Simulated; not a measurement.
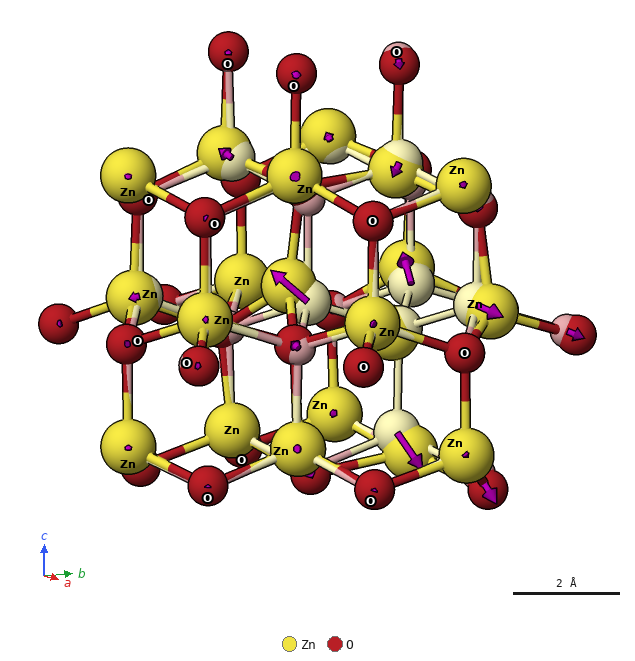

This is a relaxation of a defect cell of composition Zn49O47 (cell charge −2). The starting structure is drawn faded, the final one solid; purple arrows show the displacements, 2 times their true length.

A ball-and-stick model of the atoms within 5.0 Å of the atom that moves most (axes of the cell of the calculation (origin shifted)), seen slightly off an axis.

All numbers below come from DFT, PBEsol, PAW, plane waves. Set-up: plane-wave cutoff 420 eV; k-point mesh 1 × 1 × 1; mesh shifted by (0.25, 0.25, 0.25); no spin polarisation; atoms relaxed in a fixed cell; force threshold 0.03 eV/Å; at most 80 steps.

What happened in the run?

Answer. The energy falls by 4.200 eV per cell of the calculation in 6 geometry steps. Largest force component: 5.4 eV/Å at the start, 0.029 eV/Å at the end. The atom that moves furthest is a Zn atom (0.48 Å along [−1 −2 2]). By element the largest moves are Zn 0.48 Å, O 0.37 Å. The cell stays as it was. Among the contacts that change: Zn–Zn 1.939 → 2.362 Å, Zn–Zn 1.972 → 2.343 Å, Zn–Zn 1.978 → 2.311 Å, Zn–Zn 1.993 → 2.299 Å. Among the angles between lasting bonds that change: O–Zn–O 109.2° → 126.3°, O–Zn–O 108.0° → 124.5°, Zn–O–Zn 109.2° → 97.0°.

Limits of the set-up: the cell is charged, on a uniform background, and energies carry no finite-size correction.

Run time: the PBEsol relaxation behind this (96 atoms in its input) took 9.7 s (wall time) on one NVIDIA GB200 GPU, with 8 threads of Arm Neoverse V2. The command was `dft run in.yaml --threads 8 --pin off --max-ram 118750MiB --runs-dir r --events-out ev --progress --plain --backend cuda --devices 0, --max-vram 170GiB`. The host was shared with other jobs. The program was a development build.
